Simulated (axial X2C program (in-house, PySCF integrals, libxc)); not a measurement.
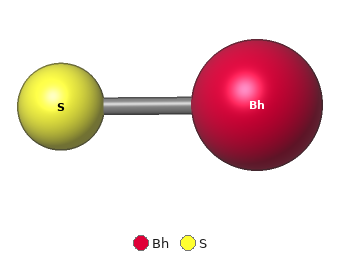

The molecule at the reference distance of 2.200 Å.

## Relativistic diatomic calculation for BhS⁻

- system: BhS⁻, single determinant with Ω = 2 (not the lowest found).
- method: PBE0, two-component X2C with atomic mean-field Coulomb and Gaunt terms, Bh dyall-acv3z, S dyall-av3z (cores contracted) (axial X2C program (in-house, PySCF integrals, libxc))

Input:
```
{"zs": [107, 16], "q": -1, "bas": ["dyall-acv3z", "dyall-av3z"], "levels": ["PBE0", "HF", "B3LYP"], "cc": true, "r0": 2.22, "thr": -1.0, "nmax": 90, "npts": 10, "nst": 2, "ntry": 6}
```

The line is the task of a batch: nuclear charges, charge, bases, the levels to run, a first guess of the distance and further settings. This report covers PBE0 with spin-orbit coupling. The log is that of the reference distance 2.2 Å.

Launched within a batch (the task file carries these settings):
```bash
python <driver script> task.json out
```

Output:
```
two-component X2C + atomic mean field  PBE0
basis functions 292  fitting functions 1310  grid points 5078
iter        total energy     max residual
   1     -42106.970398302     1.25e+01
   2     -42110.488512957     3.86e-02
   3     -42110.194080504     1.02e-01
   4     -42110.524691773     1.82e-02
   5     -42110.541316697     4.75e-03
   6     -42110.542388532     2.05e-03
   7     -42110.542556222     2.67e-04
   8     -42110.542561523     1.56e-04
   9     -42110.542562945     1.47e-04
  10     -42110.542564241     4.78e-05
  11     -42110.542564471     2.22e-05
  12     -42110.542564534     1.29e-05
  13     -42110.542564554     3.75e-06
  14     -42110.542564557     3.10e-06
  15     -42110.542564558     2.53e-06
converged
one-electron -57568.63798720  Coulomb 15780.61185779  exact exchange -166.94801014  xc functional -514.55275882  nuclear repulsion 411.79608413  atomic mean-field constant -52.81175033
```

The points of the curve:

| R (Å) | E (hartree) | dipole (D; origin at the first atom, positive when the second is positive) | highest filled (eV) | lowest empty (eV) |
| --- | --- | --- | --- | --- |
| 2.068 | −42110.535226 | −3.55 | 0.09 | 1.88 |
| 2.134 | −42110.541301 | −4.09 | −0.02 | 1.89 |
| 2.200 | −42110.542565 | −4.63 | −0.13 | 1.89 |
| 2.277 | −42110.539608 | −5.27 | −0.26 | 1.87 |
| 2.354 | −42110.533303 | −5.91 | −0.39 | 1.81 |

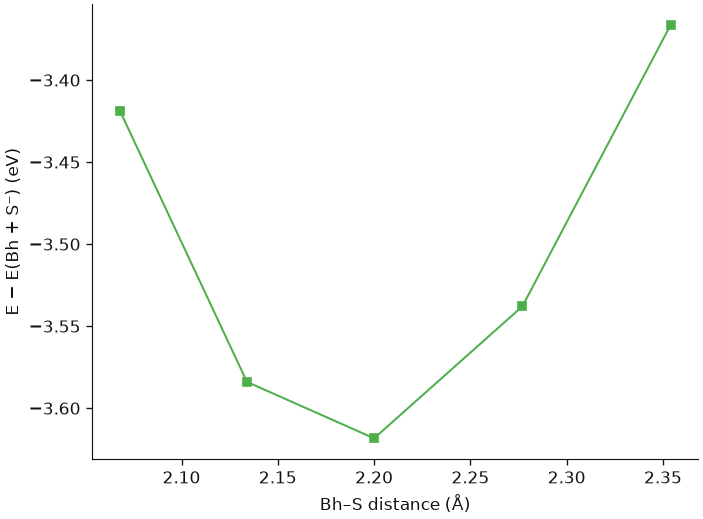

Energy at 5 bond lengths, for one set of occupations held fixed; the line joins the points. A polynomial of degree 3 through 5 points gives rₑ = 2.187 Å, ωₑ = 472.3 cm⁻¹ and Bₑ = 0.1233 cm⁻¹. The minimum lies 3.62 eV below Bh + S⁻, each computed as one determinant at the same level.

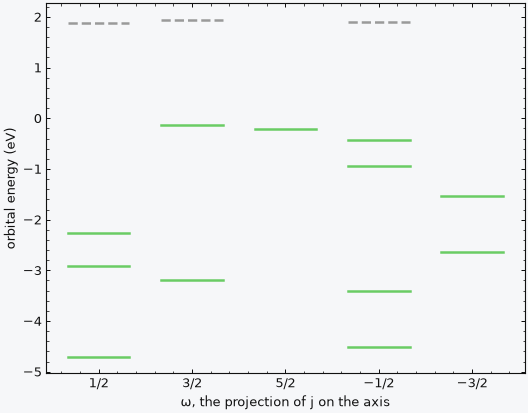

Orbital energies near the frontier at 2.20 Å, filled (solid) and empty (dashed). The highest filled spinor (3/2; 61 % Bh d, 23 % S p) lies at −0.13 eV, the lowest empty one (1/2; 94 % Bh p, 3 % Bh s) at 1.89 eV.

Key numbers:

- outcome: converged; a filled level lies above zero
- bond length rₑ: 2.187 Å
- ωₑ: 472.3 cm⁻¹
- energy at the minimum: −42110.54263 hartree
- depth below the fragments: 3.62 eV
- hardware: 1 thread of Arm Neoverse V1, 24 GiB of memory available, shared host
- wall time: 18 s

Remarks:

The highest filled level (PBE0, up to 0.09 eV) lies above zero. That is common for anions, where the functional's self-interaction leaves the outer electrons unbound; only the finite basis holds them, so such levels depend on it. Caveats: 5 of the 10 points asked for were kept.
